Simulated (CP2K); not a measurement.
# CH5FN2Si (SMILES C=NN[SiH2]F): IPEA1-xTB

What is the vertical ionisation energy of CH5FN2Si at IPEA1-xTB? 

The results are computed with CP2K 2026.2.

2 further runs of the same task are left out: 1 that didn't finish, 1 set aside as unsound or not needed.

**1. The molecule**

The species is CH5FN2Si (10 atoms), meant as a singlet with charge 0. SMILES: `C=NN[SiH2]F`. The shape is that of a GFN2-xTB optimisation. This is one conformer, not always the lowest.

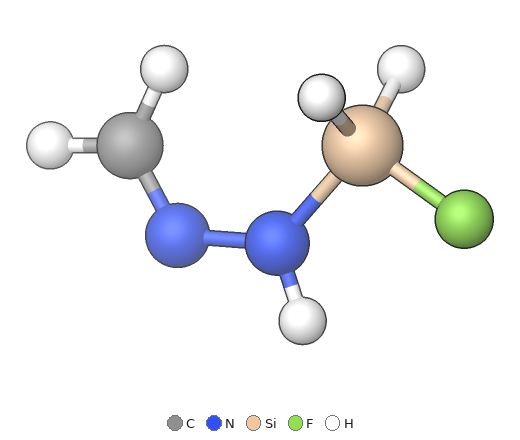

The structure, seen from a chosen angle (carbon grey, nitrogen blue, silicon light orange, fluorine green, hydrogen white).

**2. The energy at IPEA1-xTB**

molecule.xyz

```xyz
10

C      0.139300    -1.614700     0.852670
N     -0.365430    -1.413250    -0.284760
N     -0.414740    -0.180540    -0.813430
Si     0.125900     1.345430    -0.198150
F     -0.290290     2.309070    -1.413550
H      0.146700    -2.627770     1.213110
H      0.563830    -0.833760     1.483520
H     -0.850440    -0.207650    -1.726640
H      1.573040     1.431080    -0.075920
H     -0.627870     1.792080     0.963130
```

gas.inp

```
&FORCE_EVAL
    METHOD Quickstep
    &DFT
        &QS
            METHOD XTB
            EPS_DEFAULT 1.0E-10
            &XTB
                GFN_TYPE TBLITE
                &TBLITE
                    METHOD IPEA1
                &END TBLITE
                CHECK_ATOMIC_CHARGES F
            &END XTB
        &END QS
        &POISSON
            PERIODIC NONE
            POISSON_SOLVER ANALYTIC
        &END POISSON
        &SCF
            SCF_GUESS ATOMIC
            EPS_SCF 1.0E-06
            MAX_SCF 150
            ADDED_MOS 8
            &DIAGONALIZATION
                ALGORITHM STANDARD
            &END DIAGONALIZATION
            &MIXING
                METHOD DIRECT_P_MIXING
                ALPHA 0.4
            &END MIXING
            &SMEAR ON
                METHOD FERMI_DIRAC
                ELECTRONIC_TEMPERATURE [K] 300
            &END SMEAR
        &END SCF
        &PRINT
            &MOMENTS
                PERIODIC F
                REFERENCE COM
                MAX_MOMENT 1
            &END MOMENTS
            &MO ON
                ENERGIES T
                OCCUPATION_NUMBERS T
                NDIGITS 6
                &EACH
                    QS_SCF 0
                &END EACH
                ADD_LAST NUMERIC
            &END MO
            &HIRSHFELD OFF
            &END HIRSHFELD
        &END PRINT
    &END DFT
    &SUBSYS
        &CELL
            ABC 18.4 20.9 19.2
            PERIODIC NONE
        &END CELL
        &TOPOLOGY
            COORD_FILE_NAME molecule.xyz
            COORD_FILE_FORMAT XYZ
            &CENTER_COORDINATES
            &END CENTER_COORDINATES
        &END TOPOLOGY
    &END SUBSYS
&END FORCE_EVAL
&GLOBAL
    PROJECT gas
    RUN_TYPE ENERGY
    PRINT_LEVEL MEDIUM
&END GLOBAL
```

Started as:

```bash
$ OMP_NUM_THREADS=1 cp2k.psmp -i gas.inp > gas.out 2>&1
```

Log:

```text
CP2K| version string:                                       CP2K version 2026.2
 CP2K| Input file name                                                   gas.inp

 GLOBAL| Basis set file name                                           BASIS_SET
 GLOBAL| Potential file name                                           POTENTIAL
 GLOBAL| Coordinate file name                                       molecule.xyz
 GLOBAL| Method name                                                        CP2K
 GLOBAL| Project name                                                        gas
 GLOBAL| Run type                                                         ENERGY
 GLOBAL| FFT library                                                       FFTW3
 GLOBAL| Diagonalization library                                       ScaLAPACK
 GLOBAL| Global print level                                               MEDIUM
 GLOBAL| Total number of message passing processes                             1
 GLOBAL| Number of threads for this process                                    1
 GLOBAL| CPU model name                          AMD EPYC 7R43 64-Core Processor

 CELL| Volume [angstrom^3]:                                          7383.552000
 CELL| Vector a [angstrom]:      18.400     0.000     0.000   |a| =    18.400000
 CELL| Vector b [angstrom]:       0.000    20.900     0.000   |b| =    20.900000
 CELL| Vector c [angstrom]:       0.000     0.000    19.200   |c| =    19.200000
 CELL| Angle (b,c), alpha [degree]:                                    90.000000
 CELL| Angle (a,c), beta  [degree]:                                    90.000000
 CELL| Angle (a,b), gamma [degree]:                                    90.000000
 CELL| Numerically orthorhombic:                                             YES
 CELL| Periodicity                                                          NONE

 GENERATE|  Preliminary Number of Bonds generated:                             0
 GENERATE|  Achieved consistency in connectivity generation.

                  #####   #####        #     #   #     #       #
                 #     # #     #      #    ##### #     #   # #####  ####
                 #     # #           #       #   ###   #       #   #    #
                 #     #  #####     #        #   #  #  #   #   #   ######
                 #   # #       #   #         #   #   # #   #   #   #
                 #    #  #     #  #          #   #  #  # # #   #    #   #
                  #### #  #####  #           #   ###   ##  #   #     ###

                                   IPEA1-xTB
                                 Version 0.0

 xTB| Parameter file                                             xTB1_parameters
 xTB| Basis expansion STO-NG                                                   6
 xTB| Basis expansion STO-NG for Hydrogen                                      4
 xTB| Repulsive pair potential accuracy                               0.1000E-09
 xTB| Repulsive enhancement factor                                      0.000000
 xTB| Halogen interaction potential                                            T
 xTB| Halogen interaction potential cutoff radius                         20.000
 xTB| Nonbonded interactions                                                   F
 xTB| vdW potential type:                                              DFTD3(BJ)
 xTB| D3 Dispersion: Parameter                                         dftd3.dat
 xTB| Huckel constants ks kp kd                        1.850     2.250     2.000
 xTB| Huckel constants ksp k2sh                                  2.080     2.850
 xTB| Mataga-Nishimoto exponent                                            2.000
 xTB| Repulsion potential exponent                                         1.500
 xTB| Coordination number scaling kcn(s) kcn(p) kc     0.006    -0.003    -0.005
 xTB| Electronegativity scaling                                           -0.007
 xTB| Halogen potential scaling kxr kx2                          1.300     0.440
 xTB| SCC mixer:                                                       AUTO
 xTB| tblite accuracy:                                                 1.000E+00
 xTB| tblite SCC mixer damping:                                            0.400
 xTB| tblite SCC mixer iterations:                                           250
 xTB| tblite SCC mixer memory:                                               250
 xTB| tblite SCC mixer solver:                                         GVD
 xTB| tblite SCC mixer omega0:                                         1.000E-02
 xTB| tblite SCC mixer min weight:                                     1.000E+00
 xTB| tblite SCC mixer max weight:                                     1.000E+05
 xTB| tblite SCC mixer weight factor:                                  1.000E-02

 ATOMIC KIND INFORMATION

  1. Atomic kind: C                                     Number of atoms:       1

     Orbital Basis Set                                                 C _STO-9G

       Number of orbital shell sets:                                           3
       Number of orbital shells:                                               3
       Number of primitive Cartesian functions:                               21
       Number of Cartesian basis functions:                                    5
       Number of spherical basis functions:                                    5
       Norm type:                                                              3

     AE Potential information for                                         Carbon
       Gaussian exponent of the core charge distribution:               3.373250
       Electronic configuration (s p d ...):                       2   2   0   0

[... 117 lines left out ...]
 POISSON| Solver                                                        ANALYTIC
 POISSON| Periodicity                                                       NONE

 Extrapolation method: initial_guess

 Number of electrons:                                                         30
 Number of occupied orbitals:                                                 15
 Number of molecular orbitals:                                                39

 Number of orbital functions:                                                 39
 Number of independent orbital functions:                                     39

 SCF WAVEFUNCTION OPTIMIZATION

  Step     Update method      Time    Convergence         Total energy    Change
  ------------------------------------------------------------------------------
     1 TBLite/Diag 0.40E+00    0.0     1.08689765       -17.8242255560 -1.78E+01
     2 TBLite/Diag 0.40E+00    0.0     1.58086313       -16.7720420210  1.05E+00
     3 TBLite/Diag 0.40E+00    0.0     0.41352560       -19.8048679446 -3.03E+00
     4 TBLite/Diag 0.40E+00    0.0     0.15629069       -20.0977282289 -2.93E-01
     5 TBLite/Diag 0.40E+00    0.0     0.04491165       -20.1665381607 -6.88E-02
     6 TBLite/Diag 0.40E+00    0.0     0.05597007       -20.2077078699 -4.12E-02
     7 TBLite/Diag 0.40E+00    0.0     0.05971795       -20.2313640202 -2.37E-02
     8 TBLite/Diag 0.40E+00    0.0     0.04205457       -20.2343555776 -2.99E-03
     9 TBLite/Diag 0.40E+00    0.0     0.01217100       -20.2353466322 -9.91E-04
    10 TBLite/Diag 0.40E+00    0.0     0.00057116       -20.2353411917  5.44E-06
    11 TBLite/Diag 0.40E+00    0.0     0.00191439       -20.2353793623 -3.82E-05
    12 TBLite/Diag 0.40E+00    0.0     0.00105124       -20.2353842484 -4.89E-06
    13 TBLite/Diag 0.40E+00    0.0     0.00010921       -20.2353842588 -1.04E-08
    14 TBLite/Diag 0.40E+00    0.0     0.00007527       -20.2353842929 -3.41E-08
    15 TBLite/Diag 0.40E+00    0.0     0.00001850       -20.2353842942 -1.29E-09
    16 TBLite/Diag 0.40E+00    0.0     0.00000277       -20.2353842942 -3.85E-11
    17 TBLite/Diag 0.40E+00    0.0     0.00000050       -20.2353842942 -1.80E-12

  *** SCF run converged in    17 steps ***

  Core Hamiltonian energy:                                    -20.47081136773321
  Repulsive potential energy:                                   0.20888204040246
  Electrostatic energy:                                         0.02969110952781
  Self-consistent dispersion energy:                            0.00000000000000
  Non-self consistent dispersion energy:                       -0.00314607644090
  Correction for halogen bonding:                               0.00000000000000
  Electronic entropic energy:                                  -0.00000000000000
  Fermi energy:                                                -0.25061177035823

  Total energy:                                               -20.23538429424383
  Total energy (extrapolated to T->0):                        -20.23538429424383

 MULLIKEN POPULATION ANALYSIS

  # Atom   Element   Kind        Atomic population                    Net charge
       1     C          1                 3.962758                      0.037242
       2     N          2                 5.156487                     -0.156487
       3     N          2                 5.186237                     -0.186237
[... 6 lines of this table left out ...]
      10     H          5                 1.049327                     -0.049327
 # Total charge                          30.000000                      0.000000

 TB_DIPOLE| Dipole type                                             non-periodic
 TB_DIPOLE| Ref. Point [Bohr]      16.48899353      20.85858433      17.63918608
 TB_DIPOLE| Moment [a.u.]           0.13338746      -0.28096925       0.37936526
 TB_DIPOLE| Moment [Debye]          0.33903707      -0.71415254       0.96425022
 TB_DIPOLE| Derivative [a.u.]       0.00000000       0.00000000       0.00000000

 MO| EIGENVALUES AND OCCUPATION NUMBERS
 MO|
 MO|  Index      Eigenvalue [a.u.]        Eigenvalue [eV]             Occupation
 MO|      1              -1.021720             -27.802410               2.000000
 MO|      2              -0.975323             -26.539901               2.000000
 MO|      3              -0.865574             -23.553458               2.000000
[... 35 lines of this table left out ...]
 MO|     39              50.177138            1365.389372               0.000000
 MO| Sum:                                                              30.000000
 MO| E(Fermi):           -0.250612 a.u.         -6.819493 eV
 MO| Band gap:            0.200381 a.u.          5.452636 eV

 ENERGY| Total FORCE_EVAL ( QS ) energy [hartree]            -20.235384294243826

 MEMORY| Estimated peak process memory [MiB]                                 192

 -------------------------------------------------------------------------------
 ----                             MULTIGRID INFO                            ----
 -------------------------------------------------------------------------------
 total grid count     :          8190              cutoff [a.u.]            1.00

 -------------------------------------------------------------------------------
 -                                                                             -
 -                                T I M I N G                                  -
 -                                                                             -
 -------------------------------------------------------------------------------
 SUBROUTINE                       CALLS  ASD         SELF TIME        TOTAL TIME
                                MAXIMUM       AVERAGE  MAXIMUM  AVERAGE  MAXIMUM
 CP2K                                 1  1.0    0.004    0.004    0.062    0.062
 qs_energies                          1  2.0    0.000    0.000    0.042    0.042
 scf_env_do_scf                       1  3.0    0.000    0.000    0.037    0.037
 scf_env_do_scf_inner_loop           17  4.0    0.001    0.001    0.037    0.037
 qs_scf_new_mos                      17  5.0    0.000    0.000    0.032    0.032
 calculate_dm_sparse                 18  6.0    0.000    0.000    0.016    0.016
 cp_dbcsr_plus_fm_fm_t               18  7.0    0.000    0.000    0.016    0.016
 qs_init_subsys                       1  2.0    0.002    0.002    0.013    0.013
 dbcsr_multiply_generic              18  8.0    0.001    0.001    0.011    0.011
 qs_env_setup                         1  3.0    0.000    0.000    0.007    0.007
 eigensolver                         18  6.0    0.001    0.001    0.007    0.007
 qs_env_rebuild_pw_env                2  3.5    0.000    0.000    0.007    0.007
 pw_env_rebuild                       1  5.0    0.000    0.000    0.007    0.007
 copy_dbcsr_to_fm                    35  6.4    0.000    0.000    0.007    0.007
 make_m2s                            36  9.0    0.000    0.000    0.007    0.007
 -------------------------------------------------------------------------------

 -------------------------------------------------------------------------------
```

Wall time 1.1 s (1 thread of AMD EPYC 7R43 (Zen 3), shared host); peak memory 0.18 GiB.

(Part 1 of 2 ends here.)
